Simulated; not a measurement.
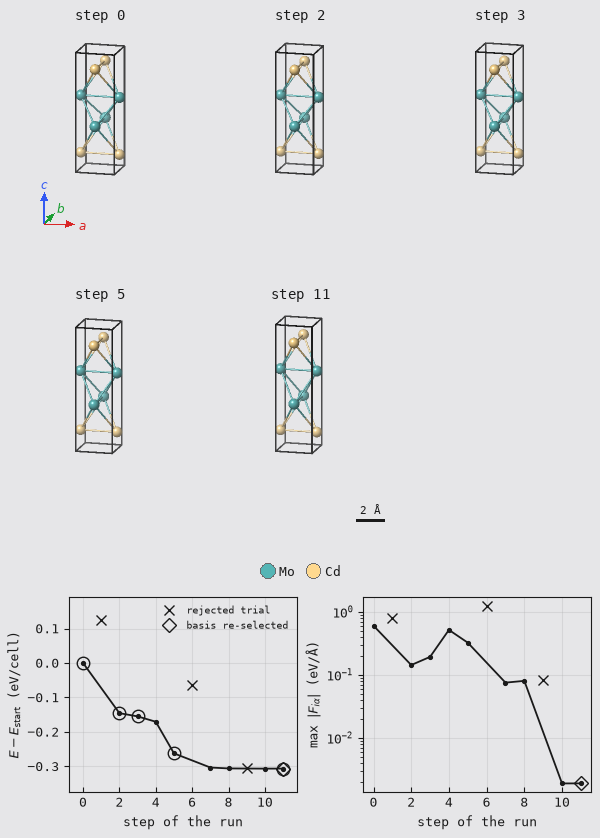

Frames of a relaxation of crystalline CdMo (a generated structure, set up in P4/nmm), marked on the history of the run. A ball-and-stick model of the cell of the calculation, seen slightly off an axis.

These are results of an electronic-structure code, DFT, PAW plane waves, PBE, not measurements.

Input file:
```yaml
crystal:
  lattice:
    - [2.919676, 0.0, 0.0]
    - [0.0, 2.919676, 0.0]
    - [0.0, 0.0, 9.002334]
  atoms:
    - { symbol: Mo, position: [0.0, 0.5, 0.608] }
    - { symbol: Mo, position: [0.5, 0.0, 0.392] }
    - { symbol: Cd, position: [0.0, 0.5, 0.13] }
    - { symbol: Cd, position: [0.5, 0.0, 0.87] }
  symmetry: { tolerance: 0.0003 }
kpoints:
  mp_grid: { grid: [6, 6, 2], shift: [0, 0, 0] }
magnetization:
  spin_polarized: false
scf:
  occupations: { method: fermi_dirac, width: 0.05 }
hamiltonian:
  pseudopotentials: { kind: paw }
  xc: pbe
basis:
  ecutwfc: "550 eV"
output:
  forces: true
  stress: true
  eigenvalues: true
relax:
  max_steps: 40
  cell: {}
```

Run as
```bash
dft run input.yaml --threads 1 --pin off --max-ram 2560MiB --backend cpu --events-out ev --progress --plain --runs-dir out
```

Question: What happens along the run?

Answer: After 7 accepted moves (11 points after the start) the energy has fallen by 0.307 eV per cell of the calculation. The largest force component goes from 0.6 to 0.0019 eV/Å. The pressure goes from −6.70 to 0.01 GPa. The line search rejected the trial steps at points 1, 6, 9 of the run, counted from 0. At 1 point the geometry stayed and the basis and grid were re-selected for the new cell (energy shift of 0.1 meV per cell of the calculation at most each time). The largest moves relative to the cell, 0.097 Å, are those of Mo1 and Mo2. Mo1 goes along +c. Largest moves by element: Mo 0.097 Å, Cd 0.053 Å. The volume changes by −6.3 %, with a = b 2.920 → 2.747 Å (−5.9 %), c 9.002 → 9.530 Å (+5.9 %). Near-neighbour distances that change, for instance: Mo1–Mo1 2.920 → 2.747 Å, Cd3–Cd3 2.920 → 2.747 Å, Mo1–Mo2 2.836 → 2.974 Å, Cd3–Cd4 3.121 → 3.232 Å. The space group stays P4/nmm (No. 129). Energy changes below include the shifts from bases selected anew. From step 0 to 2: Cd atoms move most (0.07 Å), volume −4.0 %, energy −0.146 eV per cell of the calculation. From step 2 to 3: volume −1.1 %, energy −9.4 meV per cell of the calculation. From step 3 to 5: Mo atoms move most (0.07 Å), volume −2.7 %, energy −0.107 eV per cell of the calculation. From step 5 to 11: Cd atoms move most (0.04 Å), volume +1.5 %, energy −44.2 meV per cell of the calculation.

```tsv
step	E − E(0), meV/atom	largest force component, eV/Å	pressure, GPa	volume, Å³/atom	note
0	0.00	0.6024	-6.70	19.185	
1	30.86	0.7977	14.17	16.998	rejected
2	-36.42	0.1432	-1.01	18.410	
3	-38.76	0.1930	0.53	18.199	
4	-42.66	0.5170	0.94	18.116	
5	-65.60	0.3242	3.12	17.711	
6	-16.29	1.2548	6.18	17.364	rejected
7	-75.87	0.0752	0.17	17.932	
8	-76.53	0.0803	-0.17	17.998	
9	-76.27	0.0826	0.29	17.895	rejected
10	-76.67	0.0019	0.01	17.972	
11	-76.65	0.0019	0.01	17.972	same geometry, new basis
```

Timing: the run behind this (4 atoms in its input) took 43 s (wall time) on one thread of Intel Xeon Platinum 8488C (Sapphire Rapids). The host was shared, so the time is rough. The program was a development build.
